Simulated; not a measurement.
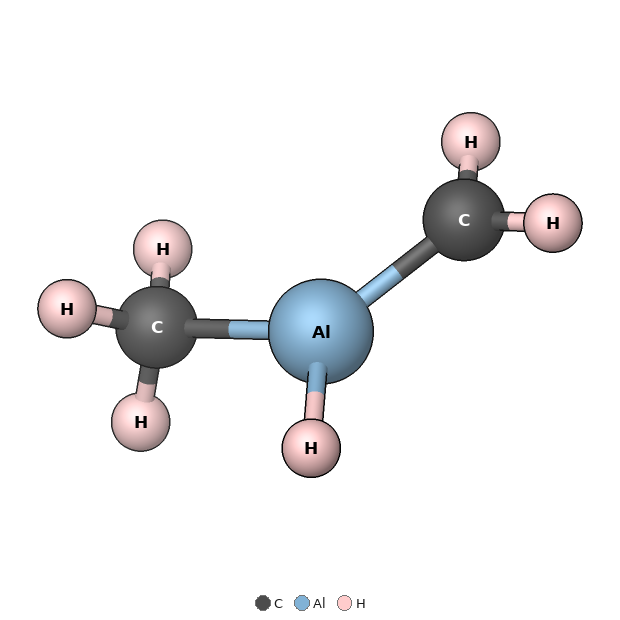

The species has charge −1 and is a spin singlet. The geometry was computed by an optimisation with PBE0-D4/def2-TZVPD. No frequency run is at hand to confirm it as a minimum. Properties computed with RKS PBE0-D4/def2-TZVPPD.

Q: Estimate the dispersion correction.

A: −12.9 kJ/mol.

Cost: the PBE0-D4/def2-TZVPPD run behind this (9 atoms in its input) took 3.2 s of wall time on 2 threads of Arm Neoverse V2. The host was shared with other jobs. The program was a development build.
